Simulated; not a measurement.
# Geometry relaxation, with input and output: CH₇FOSi (part 1 of 2)

The run: geometry relaxation of CH₇FOSi. Method and program: UKS B3LYP/6-31G.

The input holds or restrains some coordinates. It belongs to a series of runs on one base structure; here: pulled along the bonds that form and break, towards end A. Figures and captions count atoms from 1; the log counts them from 0 in places.

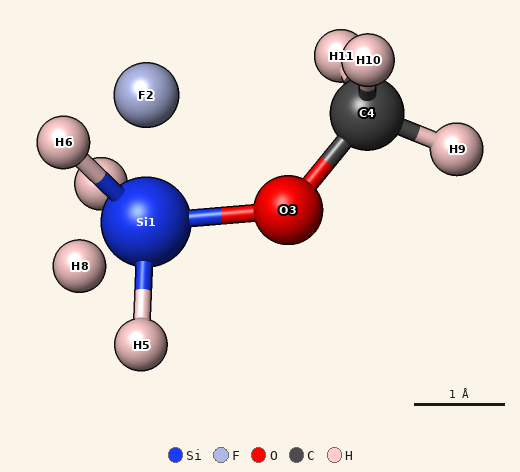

Figure 1. The input geometry (ball-and-stick view, seen at an oblique angle; atoms are numbered from 1 in the order of the input). Bond lengths as drawn: C–H 1.09 Å, C–O 1.40 Å, H–Si 1.45 Å and O–Si 1.60 Å.

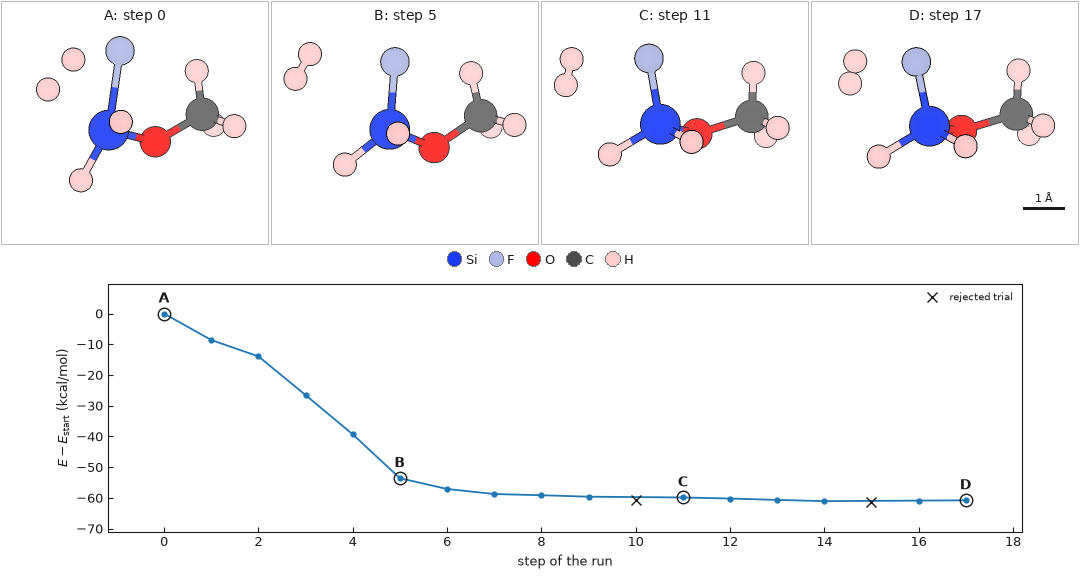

Figure 2. Frames of the restrained relaxation (ball-and-stick view, seen at a tilt) above the curves, on which the letters mark them (the first geometry is step 0 here and step 1 in the log).

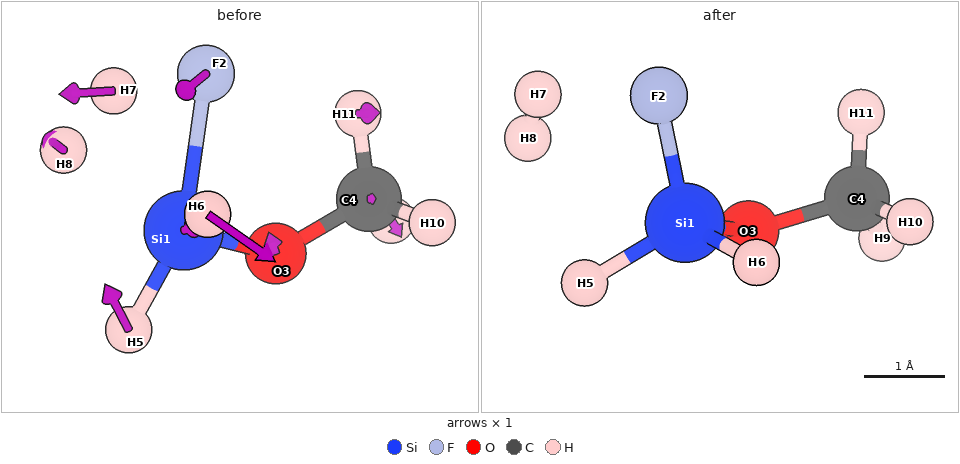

Figure 3. Before (left) and after (right) the restrained relaxation, at one scale (ball-and-stick view, seen at a tilt). The pink arrows give the displacements, at true length. The energy falls by 60.8 kcal/mol in 17 geometry steps. Largest force component: 2.7 eV/Å at the start, 1.6 eV/Å at the end. The line search rejected the trial steps at points 10, 15 (counted from 0) and went back. H6 moves most after the best rigid fit: 1.06 Å. Largest moves by element: H 1.06 Å, F 0.98 Å, Si 0.42 Å, O 0.32 Å, C 0.12 Å. Distances before and after: Si1–F2 2.002 → 1.691 Å, H7–H8 0.980 → 0.694 Å, Si1–O3 1.604 → 1.709 Å, O3–C4 1.399 → 1.453 Å. New bonds form: H7–H8 (0.98 → 0.69 Å). Among the angles that change: F2–Si1–H5 155.0° → 110.1°, F2–Si1–H6 84.2° → 104.6°, F2–Si1–O3 91.8° → 111.6°. (Atoms are counted from 1 in the order of the input.)

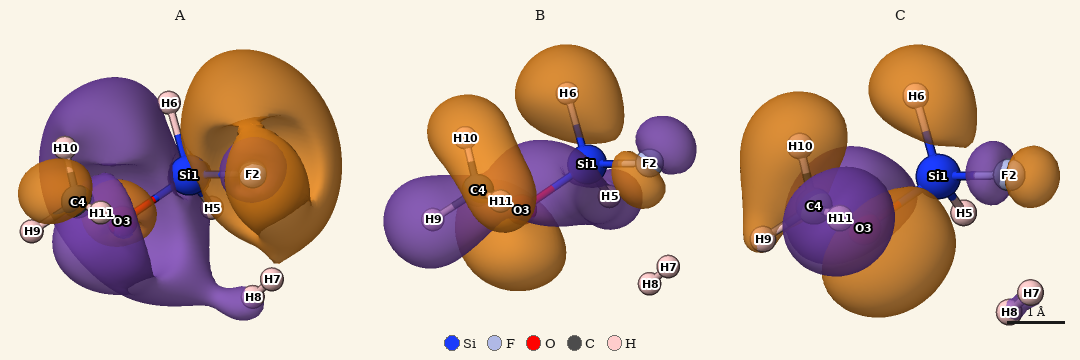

Figure 4. Three frontier orbitals at ±0.06 Å⁻³ᐟ² (orange and purple are the two phases). B is the HOMO−1 (α) (−8.44 eV). C is the HOMO (α) (−8.05 eV). A is the LUMO (α) (0.56 eV). Its weight (Hirshfeld) is mainly on Si1 (55 %), F2 (10 %) and O3 (10 %). The HOMO–LUMO gap is 8.61 eV between the orbital energies.

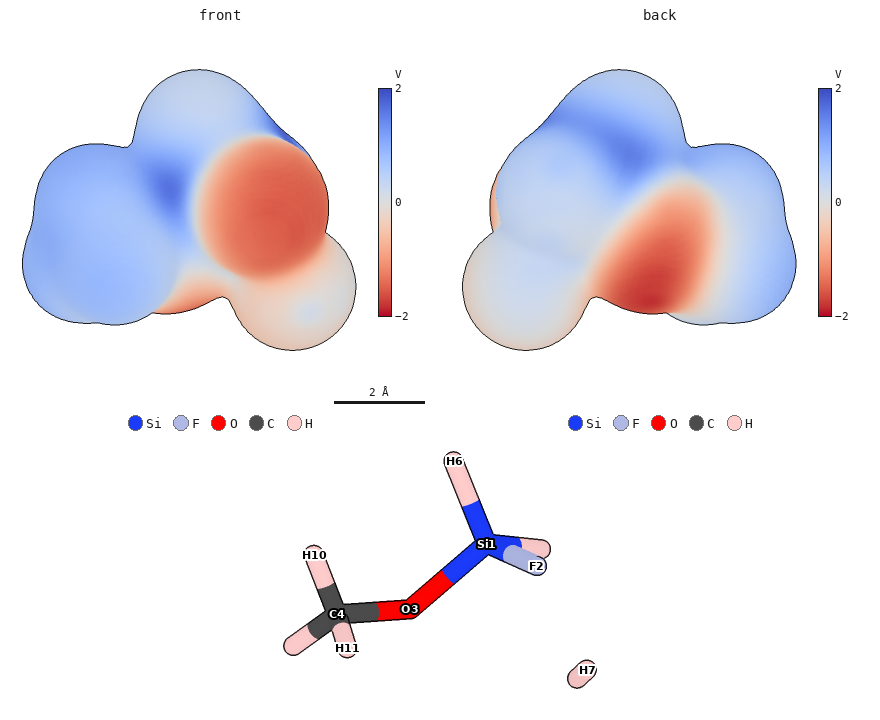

Figure 5. The electrostatic potential painted on the density surface at 0.002 e/bohr³, seen face on and from behind; the colour scale runs from red (negative) to blue (positive). The bare structure is drawn below in the same view.

The input that produced these results follows, with the program's output.

**The input**
```yaml
crystal:
  periodic: [false, false, false]
  atoms:
    - { symbol: Si, position_ang: [-0.6582, 0.8942, 0.22] }
    - { symbol: F, position_ang: [1.3399, 0.8751, 0.3496] }
    - { symbol: O, position_ang: [-0.6857, -0.6026, -0.3549] }
    - { symbol: C, position_ang: [0.1594, -1.7, -0.1593] }
    - { symbol: H, position_ang: [-1.9375, 1.2572, -0.3701] }
    - { symbol: H, position_ang: [-0.6009, 1.148, 1.6443] }
    - { symbol: H, position_ang: [1.03, 1.8306, -0.3241] }
    - { symbol: H, position_ang: [0.2336, 2.282, -0.6735] }
    - { symbol: H, position_ang: [0.0551, -2.3638, -1.0179] }
    - { symbol: H, position_ang: [-0.1341, -2.2337, 0.7476] }
    - { symbol: H, position_ang: [1.1984, -1.387, -0.0619] }
magnetization:
  spin_polarized: true
basis:
  gaussian: { orbitals: "6-31G" }
hamiltonian:
  xc: b3lyp
relax:
  f_tol: 0.15
  max_steps: 25
  restrain:
    - { distance: [0, 7], at: 2.72, k: 30.0 }
    - { distance: [6, 1], at: 2.18, k: 30.0 }
    - { distance: [0, 1], at: 1.68, k: 30.0 }
    - { distance: [6, 7], at: 0.62, k: 30.0 }
output:
  orbitals: {}
```

Command:
```bash
dft run input.yaml --threads 1 --pin off --max-ram 2048MiB --backend cpu --events-out ev --progress --plain --runs-dir out
```

**The program's output**
```
The last accepted step is kept in [file] (removed where the run ends without a failure and the disk answers)
Engine: dft, x86_64-unknown-linux-gnu
Functional definition: B3LYP
  parameter a0 = 0.2
  parameter ax = 0.72
  parameter ac = 0.81
  exchange = (1 - a0 - ax)*slater_x + ax*b88_x + a0*exact_x
  correlation = (1 - ac)*vwn_rpa_c + ac*lyp_c
717 factors; integrals over basis functions are off by at most 5.0e-4 eV
mean field evaluation 1: about -13782.9952 eV, gradient 3.8e1 eV
mean field evaluation 2: about -13768.6069 eV, gradient 7.2e1 eV
mean field evaluation 4: about -13788.3635 eV, gradient 4.4e0 eV
mean field evaluation 8: about -13788.4671 eV, gradient 3.1e-2 eV
mean field -13788.46711794 eV, -506.7168204257 hartree, gradient 2.6e-5 eV, S^2 0.000000; 0 other end points of the search recorded, 0 dependent functions left out
the calculation of the forces begins
reference -13788.46734101 eV, -506.7168286232 hartree; 22, 22 occupied and 32, 32 virtual orbitals, 717 factors
relax step   1: F+E_penalty+E_count = -13788.46711794 eV  Δ(F+E_penalty+E_count) = +0.000e0 eV  max|allowed force component| = 2.725e0 eV/Å  E_restraint = 28.31267527 eV  max|allowed force component, restraints' pulls added| = 2.843e1 eV/Å  Δτ_max = 0.0000 Å  (26 SCF iters, accepted)
  distance Si 0 - H 7 = 1.8761 Å
  distance H 6 - F 1 = 1.2095 Å
  distance Si 0 - F 1 = 2.0024 Å
  distance H 6 - H 7 = 0.9798 Å
these checks for a lower state are left out or cut short: starts, cluster_reference, orbital_swaps, neighbouring_geometries, increment
717 factors; integrals over basis functions are off by at most 6.6e-4 eV
mean field evaluation 16: about -13788.7920 eV, gradient 1.2e0 eV
mean field -13788.83981815 eV, -506.7305169058 hartree, gradient 1.5e-5 eV, S^2 0.000000; 0 other end points of the search recorded, 0 dependent functions left out
[... from here on the field's lines of each further geometry are left out, up to the last ...]
relax step   2: F+E_penalty+E_count = -13788.83981815 eV  Δ(F+E_penalty+E_count) = -3.727e-1 eV  max|allowed force component| = 2.179e0 eV/Å  E_restraint = 12.99209331 eV  max|allowed force component, restraints' pulls added| = 2.001e1 eV/Å  Δτ_max = 0.1940 Å  (34 SCF iters, accepted)
relax step   3: F+E_penalty+E_count = -13789.07091858 eV  Δ(F+E_penalty+E_count) = -2.311e-1 eV  max|allowed force component| = 2.659e0 eV/Å  E_restraint = 3.96194851 eV  max|allowed force component, restraints' pulls added| = 8.829e0 eV/Å  Δτ_max = 0.1947 Å  (29 SCF iters, accepted)
relax step   4: F+E_penalty+E_count = -13789.61663138 eV  Δ(F+E_penalty+E_count) = -5.457e-1 eV  max|allowed force component| = 2.488e0 eV/Å  E_restraint = 0.21099621 eV  max|allowed force component, restraints' pulls added| = 2.746e0 eV/Å  Δτ_max = 0.1941 Å  (29 SCF iters, accepted)
relax step   5: F+E_penalty+E_count = -13790.17092984 eV  Δ(F+E_penalty+E_count) = -5.543e-1 eV  max|allowed force component| = 2.797e0 eV/Å  E_restraint = 0.08512349 eV  max|allowed force component, restraints' pulls added| = 2.639e0 eV/Å  Δτ_max = 0.1950 Å  (29 SCF iters, accepted)
relax step   6: F+E_penalty+E_count = -13790.78993086 eV  Δ(F+E_penalty+E_count) = -6.190e-1 eV  max|allowed force component| = 9.691e-1 eV/Å  E_restraint = 0.16484631 eV  max|allowed force component, restraints' pulls added| = 1.588e0 eV/Å  Δτ_max = 0.1946 Å  (29 SCF iters, accepted)
relax step   7: F+E_penalty+E_count = -13790.94216504 eV  Δ(F+E_penalty+E_count) = -1.522e-1 eV  max|allowed force component| = 1.980e0 eV/Å  E_restraint = 0.08692016 eV  max|allowed force component, restraints' pulls added| = 2.735e-1 eV/Å  Δτ_max = 0.1948 Å  (28 SCF iters, accepted)
relax step   8: F+E_penalty+E_count = -13791.01368156 eV  Δ(F+E_penalty+E_count) = -7.152e-2 eV  max|allowed force component| = 2.010e0 eV/Å  E_restraint = 0.08511757 eV  max|allowed force component, restraints' pulls added| = 1.721e-1 eV/Å  Δτ_max = 0.1998 Å  (29 SCF iters, accepted)
relax step   9: F+E_penalty+E_count = -13791.03050804 eV  Δ(F+E_penalty+E_count) = -1.683e-2 eV  max|allowed force component| = 2.038e0 eV/Å  E_restraint = 0.08209372 eV  max|allowed force component, restraints' pulls added| = 1.981e-1 eV/Å  Δτ_max = 0.1700 Å  (29 SCF iters, accepted)
relax step  10: F+E_penalty+E_count = -13791.05100023 eV  Δ(F+E_penalty+E_count) = -2.049e-2 eV  max|allowed force component| = 1.968e0 eV/Å  E_restraint = 0.08396567 eV  max|allowed force component, restraints' pulls added| = 1.612e-1 eV/Å  Δτ_max = 0.1999 Å  (28 SCF iters, accepted)
relax step  11: F+E_penalty+E_count = -13791.10272341 eV  Δ(F+E_penalty+E_count) = -5.172e-2 eV  max|allowed force component| = 1.179e0 eV/Å  E_restraint = 0.15513049 eV  max|allowed force component, restraints' pulls added| = 1.011e0 eV/Å  Δτ_max = 0.1939 Å  (29 SCF iters, rejected (line search))
relax step  12: F+E_penalty+E_count = -13791.06209385 eV  Δ(F+E_penalty+E_count) = -1.109e-2 eV  max|allowed force component| = 1.914e0 eV/Å  E_restraint = 0.08465712 eV  max|allowed force component, restraints' pulls added| = 6.140e-2 eV/Å  Δτ_max = 0.0967 Å  (28 SCF iters, accepted)
relax step  13: F+E_penalty+E_count = -13791.07711731 eV  Δ(F+E_penalty+E_count) = -1.502e-2 eV  max|allowed force component| = 1.760e0 eV/Å  E_restraint = 0.09275206 eV  max|allowed force component, restraints' pulls added| = 1.998e-1 eV/Å  Δτ_max = 0.0976 Å  (29 SCF iters, accepted)
relax step  14: F+E_penalty+E_count = -13791.09651765 eV  Δ(F+E_penalty+E_count) = -1.940e-2 eV  max|allowed force component| = 1.500e0 eV/Å  E_restraint = 0.10501053 eV  max|allowed force component, restraints' pulls added| = 4.561e-1 eV/Å  Δτ_max = 0.1444 Å  (30 SCF iters, accepted)
relax step  15: F+E_penalty+E_count = -13791.11378766 eV  Δ(F+E_penalty+E_count) = -1.727e-2 eV  max|allowed force component| = 1.217e0 eV/Å  E_restraint = 0.12203412 eV  max|allowed force component, restraints' pulls added| = 8.660e-1 eV/Å  Δτ_max = 0.1910 Å  (29 SCF iters, accepted)
relax step  16: F+E_penalty+E_count = -13791.11911654 eV  Δ(F+E_penalty+E_count) = -5.329e-3 eV  max|allowed force component| = 6.750e-1 eV/Å  E_restraint = 0.17510799 eV  max|allowed force component, restraints' pulls added| = 2.481e0 eV/Å  Δτ_max = 0.1334 Å  (31 SCF iters, rejected (line search))
relax step  17: F+E_penalty+E_count = -13791.10629208 eV  Δ(F+E_penalty+E_count) = +7.496e-3 eV  max|allowed force component| = 1.456e0 eV/Å  E_restraint = 0.09797743 eV  max|allowed force component, restraints' pulls added| = 3.943e-1 eV/Å  Δτ_max = 0.0667 Å  (29 SCF iters, accepted)
the calculation of the forces begins
reference -13791.10241730 eV, -506.8136658908 hartree; 22, 22 occupied and 32, 32 virtual orbitals, 718 factors
relax step  18: F+E_penalty+E_count = -13791.10218425 eV  Δ(F+E_penalty+E_count) = +4.108e-3 eV  max|allowed force component| = 1.606e0 eV/Å  E_restraint = 0.08609420 eV  max|allowed force component, restraints' pulls added| = 1.130e-1 eV/Å  Δτ_max = 0.1000 Å  (29 SCF iters, accepted)
  distance Si 0 - H 7 = 2.7325 Å
  distance H 6 - F 1 = 2.1880 Å
  distance Si 0 - F 1 = 1.6907 Å
  distance H 6 - H 7 = 0.6935 Å
718 factors; integrals over basis functions are off by at most 1.0e-3 eV
mean field -13791.10218425 eV, -506.8136573265 hartree, gradient 1.0e-5 eV, S^2 0.000000; 1 other end points of the search recorded, 0 dependent functions left out
the calculation of the forces begins
reference -13791.10241730 eV, -506.8136658908 hartree; 22, 22 occupied and 32, 32 virtual orbitals, 718 factors
Total energy: -13791.10241730 eV, -506.8136658908 hartree
Atom 0 at    -0.553883     0.768743     0.639501 Å, force    -0.406775    -0.310087     0.165374 eV/Å
Atom 1 at     0.953771     1.439847     1.006931 Å, force     0.269415     0.057229     0.250037 eV/Å
Atom 2 at    -0.415979    -0.511425    -0.484847 Å, force    -0.002797     0.020349     0.045687 eV/Å
Atom 3 at     0.166084    -1.813940    -0.210536 Å, force     0.005106     0.010380    -0.017487 eV/Å
Atom 4 at    -1.426933     1.790373     0.010553 Å, force    -0.007836    -0.006990     0.011590 eV/Å
Atom 5 at    -1.064468     0.242115     1.949872 Å, force     0.006066    -0.009642    -0.007388 eV/Å
Atom 6 at     0.967135     2.313665    -0.999012 Å, force     1.561251     0.372681     1.163982 eV/Å
Atom 7 at     0.448352     2.217819    -1.449157 Å, force    -1.417895    -0.136221    -1.606014 eV/Å
Atom 8 at    -0.197992    -2.494776    -0.981106 Å, force     0.000277     0.001114     0.001044 eV/Å
Atom 9 at    -0.135046    -2.189890     0.776783 Å, force    -0.000435     0.004712    -0.004375 eV/Å
Atom 10 at     1.258959    -1.762530    -0.259182 Å, force    -0.006377    -0.003525    -0.002450 eV/Å
Dipole moment:    -0.233823    -0.333369     0.156917 e Å
```

**Trajectory as extended XYZ (Å, eV, eV/Å), 18 frames, from step=1 to step=18**
```
11
Properties=species:S:1:pos:R:3:forces:R:3 step=1 energy=-13788.46712
Si   -0.6582    0.8942    0.2200    0.3423   2.7250   0.7193
F     1.3399    0.8751    0.3496    0.6362  -0.4812   0.0647
O    -0.6857   -0.6026   -0.3549   -0.5680  -2.2986  -1.2921
C     0.1594   -1.7000   -0.1593    0.7230  -1.2368   0.0355
H    -1.9375    1.2572   -0.3701   -0.5796   0.8353  -0.3355
H    -0.6009    1.1480    1.6443   -0.2774   0.3037   0.9384
H     1.0300    1.8306   -0.3241   -0.3994   0.4532  -0.2808
H     0.2336    2.2820   -0.6735   -0.0954  -0.0420   0.0597
H     0.0551   -2.3638   -1.0179    0.0201  -0.1143  -0.0078
H    -0.1341   -2.2337    0.7476    0.0090  -0.1746   0.0920
H     1.1984   -1.3870   -0.0619    0.1893   0.0304   0.0066
```

The B3LYP/6-31G relaxation behind this (11 atoms in its input) took 44 s of wall time on one thread of Intel Xeon 6975P-C (Granite Rapids), with a peak memory of 0.2 GiB. The host was shared with other jobs. The program was a development build.
